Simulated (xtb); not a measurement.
Geometry relaxation, with input and output: CH4F2NSi (part 1 of 3)

System: CH4F2NSi, multiplicity 2, SMILES C[N][SiH](F)F.
Method: GFN2-xTB (xtb 6.7.1).

The geometry comes from this level: GFN2-xTB.

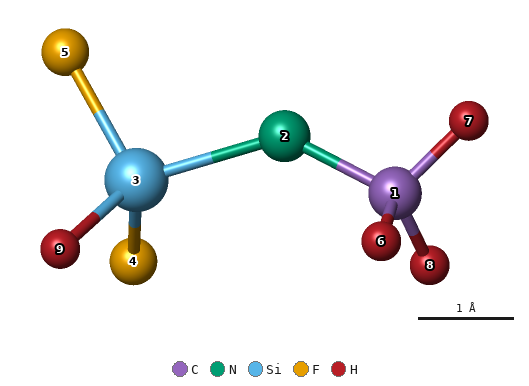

Figure 1. The structure as given in the input (ball-and-stick view, seen at a tilt; atoms are numbered from 1 in the order of the input).

## Input file (input.xyz)
```
9

C      0.154810    -1.452180    -0.279860
N      0.575130    -0.142570    -0.126750
Si    -0.088360     1.338010     0.315930
F     -1.124290     1.894760    -0.775260
F      1.110300     2.382740     0.244860
H     -0.222980    -1.873980     0.661690
H      0.998150    -2.063710    -0.617920
H     -0.655040    -1.535400    -1.019160
H     -0.747730     1.452320     1.596470
```

## File xcontrol
```
$chrg 0
$spin 1
$end
```

Machine: 1 thread of Intel Xeon @ 2.70GHz, 189 GiB of memory available, shared host.

Run as:
```bash
xtb input.xyz --opt vtight --input xcontrol --gfn 2 > xtb.out 2> xtb.err
```

## Output
```
* xtb version 6.7.1
   ID    Z sym.   atoms
    1    6 C      1
    2    7 N      2
    3   14 Si     3
    4    9 F      4, 5
    5    1 H      6-9

           -------------------------------------------------
          |                Calculation Setup                |
           -------------------------------------------------

          program call               : xtb input.xyz --opt vtight --input xcontrol --gfn 2
          coordinate file            : input.xyz
          omp threads                :                     1

           -------------------------------------------------
          |                 G F N 2 - x T B                 |
           -------------------------------------------------

      * Hamiltonian:
        H0-scaling (s, p, d)           1.850000    2.230000    2.230000
        zeta-weighting                 0.500000
      * Dispersion:
        s8                             2.700000
        a1                             0.520000
        a2                             5.000000
        s9                             5.000000
      * Repulsion:
        kExp                           1.500000    1.000000
        rExp                           1.000000
      * Coulomb:
        alpha                          2.000000
        third order                    shell-resolved
        anisotropic                    true
        a3                             3.000000
        a5                             4.000000
        cn-shift                       1.200000
        cn-exp                         4.000000
        max-rad                        5.000000

          ...................................................
          :                      SETUP                      :
          :.................................................:
          :  # basis functions                  30          :
          :  # atomic orbitals                  29          :
          :  # shells                           15          :
          :  # electrons                        31          :
          :  max. iterations                   250          :
          :  Hamiltonian                  GFN2-xTB          :
          :  restarted?                      false          :
          :  GBSA solvation                  false          :
          :  PC potential                    false          :
          :  electronic temp.          300.0000000     K    :
          :  accuracy                    1.0000000          :
          :  -> integral cutoff          0.2500000E+02      :
          :  -> integral neglect         0.1000000E-07      :
          :  -> SCF convergence          0.1000000E-05 Eh   :
          :  -> wf. convergence          0.1000000E-03 e    :
          :  Broyden damping             0.4000000          :
          :  net charge                          0          :
          :  unpaired electrons                  1          :
          ...................................................

 iter      E             dE          RMSdq      gap      omega  full diag
   1    -18.4502160 -0.184502E+02  0.624E+00    6.63       0.0  T
   2    -18.4800744 -0.298584E-01  0.412E+00    6.69       1.0  T
   3    -18.4861592 -0.608478E-02  0.266E+00    6.64       1.0  T
   4    -18.4911076 -0.494847E-02  0.930E-01    6.67       1.0  T
   5    -18.4906607  0.446926E-03  0.969E-01    6.69       1.0  T
   6    -18.4913646 -0.703886E-03  0.424E-01    6.70       1.0  T
   7    -18.4911037  0.260866E-03  0.622E-01    6.68       1.0  T
   8    -18.4909984  0.105359E-03  0.637E-01    6.76       1.0  T
   9    -18.4914170 -0.418584E-03  0.452E-01    6.75       1.0  T
  10    -18.4917869 -0.369968E-03  0.178E-02    6.72       1.9  T
  11    -18.4917874 -0.475924E-06  0.735E-03    6.72       4.5  T
  12    -18.4917874 -0.137404E-07  0.643E-03    6.72       5.2  T
  13    -18.4917875 -0.616857E-07  0.275E-03    6.72      12.1  T
  14    -18.4917875 -0.138194E-07  0.782E-04    6.72      42.6  T
  15    -18.4917875 -0.105810E-08  0.146E-04    6.72     228.8  T

   *** convergence criteria satisfied after 15 iterations ***

         #    Occupation            Energy/Eh            Energy/eV
      -------------------------------------------------------------
         1        2.0000           -0.8729242             -23.7535
       ...           ...                  ...                  ...
        10        2.0000           -0.5137453             -13.9797
        11        2.0000           -0.5001060             -13.6086
        12        2.0000           -0.4932598             -13.4223
        13        2.0000           -0.4902057             -13.3392
        14        2.0000           -0.4644743             -12.6390
        15        1.6214           -0.3980466             -10.8314
        16        1.3786           -0.3971053             -10.8058 (HOMO)
        17                         -0.1501146              -4.0848 (LUMO)
        18                         -0.1376086              -3.7445
        19                         -0.0938208              -2.5530
        20                          0.0190343               0.5179
        21                          0.0381953               1.0393
       ...                                ...                  ...
        29                          0.9617834              26.1715
      -------------------------------------------------------------
                  HL-Gap            0.2469907 Eh            6.7210 eV
             Fermi-level           -0.3355929 Eh           -9.1319 eV

 SCC (total)                   0 d,  0 h,  0 min,  0.006 sec
 SCC setup                      ...        0 min,  0.000 sec (  1.397%)
 Dispersion                     ...        0 min,  0.000 sec (  0.545%)
 classical contributions        ...        0 min,  0.000 sec (  0.226%)
 integral evaluation            ...        0 min,  0.001 sec ( 14.123%)
 iterations                     ...        0 min,  0.003 sec ( 54.889%)
 molecular gradient             ...        0 min,  0.002 sec ( 26.828%)
 printout                       ...        0 min,  0.000 sec (  1.862%)

         :::::::::::::::::::::::::::::::::::::::::::::::::::::
         ::                     SUMMARY                     ::
         :::::::::::::::::::::::::::::::::::::::::::::::::::::
         :: total energy             -18.367277196528 Eh    ::
         :: gradient norm              0.000750676016 Eh/a0 ::
         :: HOMO-LUMO gap              6.720959949560 eV    ::
         ::.................................................::
         :: SCC energy               -18.491784896146 Eh    ::
         :: -> isotropic ES            0.047426411745 Eh    ::
         :: -> anisotropic ES          0.000629174119 Eh    ::
         :: -> anisotropic XC          0.001481776915 Eh    ::
         :: -> dispersion             -0.004391238157 Eh    ::
         :: repulsion energy           0.124507699619 Eh    ::
         :: add. restraining           0.000000000000 Eh    ::
         :: total charge              -0.000000000000 e     ::
         :::::::::::::::::::::::::::::::::::::::::::::::::::::

      -----------------------------------------------------------
     |                   =====================                   |
     |                        A N C O P T                        |
     |                   =====================                   |
     |               Approximate Normal Coordinate               |
     |                Rational Function Optimizer                |
      -----------------------------------------------------------
      -----------------------------------------------------------
     |                   =====================                   |
     |                        A N C O P T                        |
     |                   =====================                   |
     |               Approximate Normal Coordinate               |
     |                Rational Function Optimizer                |
      -----------------------------------------------------------

          ...................................................
          :                      SETUP                      :
          :.................................................:
          :   optimization level         verytight          :
          :   max. optcycles                   200          :
          :   ANC micro-cycles                  20          :
          :   degrees of freedom                21          :
          :.................................................:
          :   RF solver                   davidson          :
          :   write xtbopt.log                true          :
          :   linear?                        false          :
          :   energy convergence         0.1000000E-06 Eh   :
          :   grad. convergence          0.2000000E-03 Eh/α :
          :   maxmium RF displ.          1.0000000          :
          :   Hlow (freq-cutoff)         0.1000000E-01      :
          :   Hmax (freq-cutoff)         5.0000000          :
          :   S6 in model hess.         20.0000000          :
          ...................................................

generating ANC from exact Hessian ...
Using Lindh-Hessian (1995)
 Shifting diagonal of input Hessian by    4.5600819071283201E-003
 Lowest  eigenvalues of input Hessian
    0.000000    0.000000    0.000000    0.000000    0.000000    0.000000
    0.010000    0.023280    0.027752    0.063286    0.070785    0.076211
    0.094285    0.113070    0.120955    0.136521    0.196098    0.248124
 Highest eigenvalues
    1.057512    1.116102    1.174835    1.524436    1.887742    1.929469

........................................................................
.............................. CYCLE    1 ..............................
........................................................................

 iter      E             dE          RMSdq      gap      omega  full diag
   1    -18.4917875 -0.184918E+02  0.126E-04    6.72       0.0  T
   2    -18.4917875  0.894005E-10  0.254E-04    6.72     131.2  T
   3    -18.4917875 -0.120455E-09  0.101E-05    6.72    3297.3  T
     SCC iter.                  ...        0 min,  0.001 sec
     gradient                   ...        0 min,  0.001 sec
 * total energy  :   -18.3672772 Eh     change       -0.7567991E-10 Eh
   gradient norm :     0.0007509 Eh/α   predicted     0.0000000E+00 (-100.00%)
   displ. norm   :     0.0120205 α      lambda       -0.2062723E-05
   maximum displ.:     0.0105067 α      in ANC's #1, #2, #6, ...

........................................................................
.............................. CYCLE    2 ..............................
........................................................................

 iter      E             dE          RMSdq      gap      omega  full diag
   1    -18.4918518 -0.184919E+02  0.309E-02    6.72       0.0  T
   2    -18.4918463  0.558144E-05  0.586E-02    6.72       1.0  T
   3    -18.4918536 -0.731562E-05  0.884E-03    6.72       3.8  T
   4    -18.4918533  0.218533E-06  0.935E-03    6.72       3.6  T
   5    -18.4918536 -0.225711E-06  0.100E-03    6.72      33.2  T
   6    -18.4918536 -0.947942E-09  0.503E-04    6.72      66.2  T
   7    -18.4918536 -0.250399E-09  0.170E-04    6.72     196.5  T
     SCC iter.                  ...        0 min,  0.002 sec
     gradient                   ...        0 min,  0.001 sec
 * total energy  :   -18.3672798 Eh     change       -0.2588123E-05 Eh
   gradient norm :     0.0004522 Eh/α   predicted    -0.1029497E-05 ( -60.22%)
   displ. norm   :     0.0311908 α      lambda       -0.3530692E-05
   maximum displ.:     0.0275720 α      in ANC's #1, #2, #6, ...

........................................................................
.............................. CYCLE    3 ..............................
........................................................................

 iter      E             dE          RMSdq      gap      omega  full diag
   1    -18.4919719 -0.184920E+02  0.937E-02    6.72       0.0  T
   2    -18.4919229  0.489827E-04  0.184E-01    6.72       1.0  T
   3    -18.4919877 -0.648412E-04  0.221E-02    6.72       1.5  T
   4    -18.4919858  0.193365E-05  0.270E-02    6.72       1.2  T
   5    -18.4919878 -0.200877E-05  0.222E-03    6.72      15.0  T
   6    -18.4919878 -0.453806E-08  0.114E-03    6.72      29.2  T
   7    -18.4919878 -0.745395E-09  0.449E-04    6.72      74.2  T
   8    -18.4919878 -0.201307E-09  0.247E-04    6.72     134.8  T
     SCC iter.                  ...        0 min,  0.002 sec
     gradient                   ...        0 min,  0.001 sec
 * total energy  :   -18.3672834 Eh     change       -0.3585973E-05 Eh
   gradient norm :     0.0003854 Eh/α   predicted    -0.1764503E-05 ( -50.79%)
   displ. norm   :     0.0233030 α      lambda       -0.1295066E-05
   maximum displ.:     0.0217203 α      in ANC's #1, #2, #6, ...

........................................................................
.............................. CYCLE    4 ..............................
........................................................................

 iter      E             dE          RMSdq      gap      omega  full diag
   1    -18.4920037 -0.184920E+02  0.574E-02    6.72       0.0  T
   2    -18.4919834  0.202951E-04  0.115E-01    6.72       1.0  T
   3    -18.4920100 -0.266381E-04  0.128E-02    6.72       2.6  T
   4    -18.4920093  0.673049E-06  0.160E-02    6.72       2.1  T
   5    -18.4920100 -0.699545E-06  0.105E-03    6.72      31.6  T
   6    -18.4920100 -0.514756E-09  0.681E-04    6.72      48.9  T
   7    -18.4920100 -0.348908E-09  0.215E-04    6.72     155.2  T
     SCC iter.                  ...        0 min,  0.002 sec
     gradient                   ...        0 min,  0.001 sec
 * total energy  :   -18.3672849 Eh     change       -0.1561004E-05 Eh
   gradient norm :     0.0004120 Eh/α   predicted    -0.6470224E-06 ( -58.55%)
   displ. norm   :     0.0176974 α      lambda       -0.9667963E-06
   maximum displ.:     0.0166294 α      in ANC's #1, #3, #2, ...

........................................................................
.............................. CYCLE    5 ..............................
........................................................................
```

Cost: the xtb run behind this (9 atoms in its input) needed 0.1 s of wall time on one thread of Intel Xeon at 2.7 GHz. The machine was shared with other jobs.
